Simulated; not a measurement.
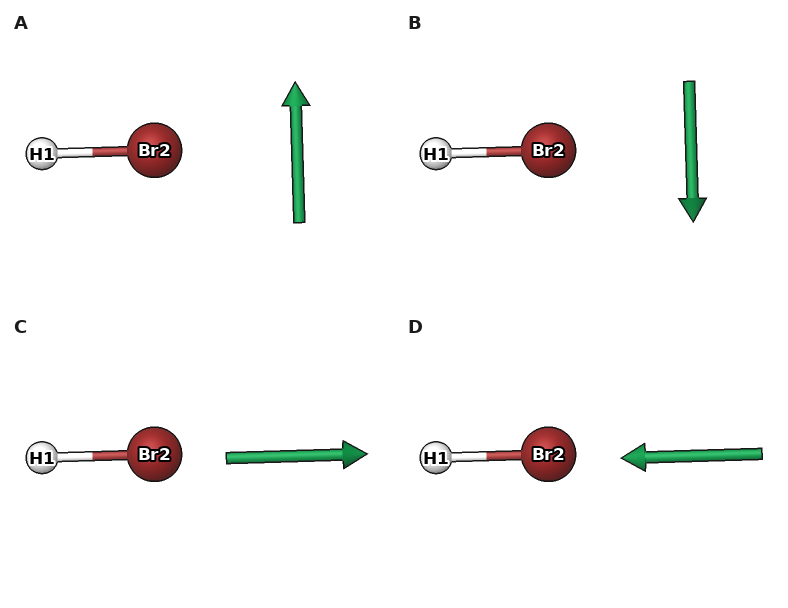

The same molecule four times, each with an arrow. Computed geometry: PBE0-D4/def2-TZVP optimisation. Properties computed with RKS PBE0-D4/def2-TZVP.

Which arrow points along the dipole moment, from the negative to the positive end?

Answer. D. The dipole moment is 0.95 D; it points from the side of Br2 to the side of H1 (the outermost atoms at the two ends).

The PBE0-D4/def2-TZVP vibrational analysis behind this (2 atoms in its input) needed 1.9 s on 4 threads of Arm Neoverse V2. The host was shared, and the program was a development build.
